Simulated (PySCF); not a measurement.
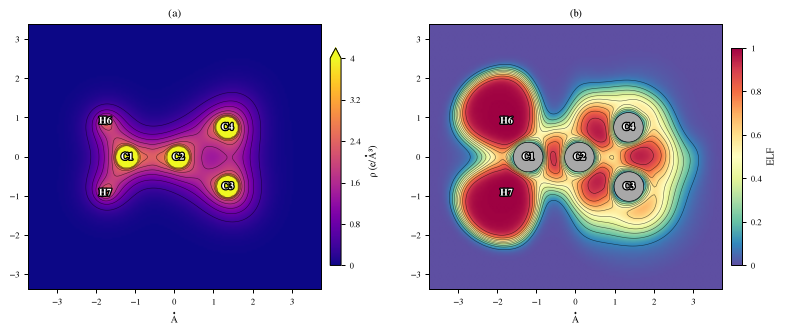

Figure. C$_{4}$H$_{5}$F. (a) electron density; (b) ELF on the plane of atoms H6, C1 and H7. Grey discs cover the atomic cores in the ELF map.

Geometry: GFN2-xTB.

Method: PBE0/pcSseg-1, SCF density, gas phase, non-relativistic in PySCF.

The calculation's input:

```
{"job": {"kind": "nmr", "xc": "PBE0", "basis": "pcSseg-1"}, "charge": 0, "multiplicity": 1}
C      1.589486    -0.488198     0.301656
C      0.367222    -0.117286     0.021881
C     -0.549631     0.851932    -0.593009
C     -1.071979    -0.347958     0.163463
F     -1.666963    -0.135645     1.378180
H      1.792752    -1.365191     0.894060
H      2.441285     0.071406    -0.049409
H     -0.645356     1.819354    -0.120211
H     -0.672480     0.873876    -1.666261
H     -1.575453    -1.157636    -0.352878
```

Launched as:

```sh
OMP_NUM_THREADS=1 python probes_run.py task.json out
```

What does the map show?

Answer. Atoms in the plane: C and H.
C–C (1.31 Å): ρ at the midpoint is about 2.3 e/Å³; the ELF peaks at about 0.90 between the atoms: a short, multiple covalent bond.
C–H (1.08 Å): ρ at the midpoint is about 2 e/Å³; the ELF climbs to about 1 towards the hydrogen, as it does in any bond to H (an ordinary covalent bond to hydrogen).
C–C (1.46 Å): the density is about 1.7 e/Å³ at the midpoint; the ELF peaks at about 0.90 between the atoms; a covalent bond.
C–C (1.51 Å): the density is about 1.6 e/Å³ at the midpoint; the ELF peaks at about 0.90 between the atoms, as expected for localised, covalent bonding.

Time and hardware: the PBE0/pcSseg-1 NMR shielding run behind this (10 atoms in its input) took 16 s of wall time on one thread of Arm Neoverse N1, with a peak memory of 0.5 GiB. The host was shared, so the time is rough.
